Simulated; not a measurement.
# Layer-resolved density of states of three layers of puckered GeSe

The density of states of three layers of puckered GeSe, projected onto the atoms of each layer (PBE-D3(BJ), 10 × 12 k-points in the plane). Symbols along the top name the layers, the dashed line is the valence edge. The brightest or darkest 1 % of values share one colour.

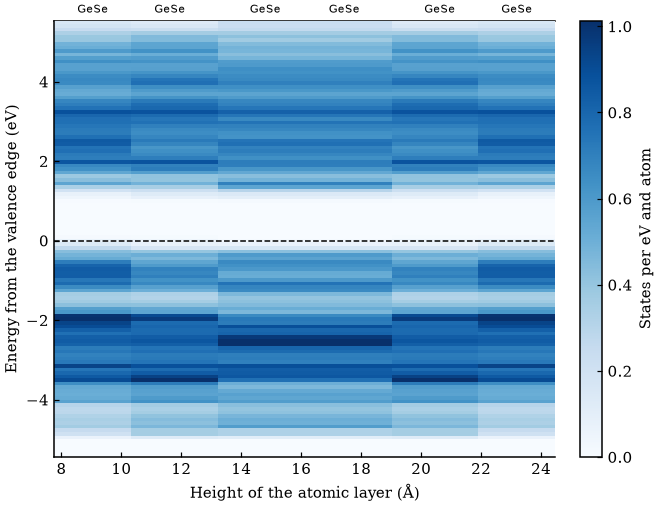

On this mesh of k-points the gap is 0.87 eV, and no layer has states in it. Whether such a sheet can be made isn't tested here.

Unless a measurement is named, the values are calculated.

Cost of the run (SCF, bands and DOS, PBE-D3(BJ), GeSe, 12 atoms, k-mesh 10×12×1, cutoff 420 eV): 3.5 min of wall time on 4 threads of Arm Neoverse V1, shared host.
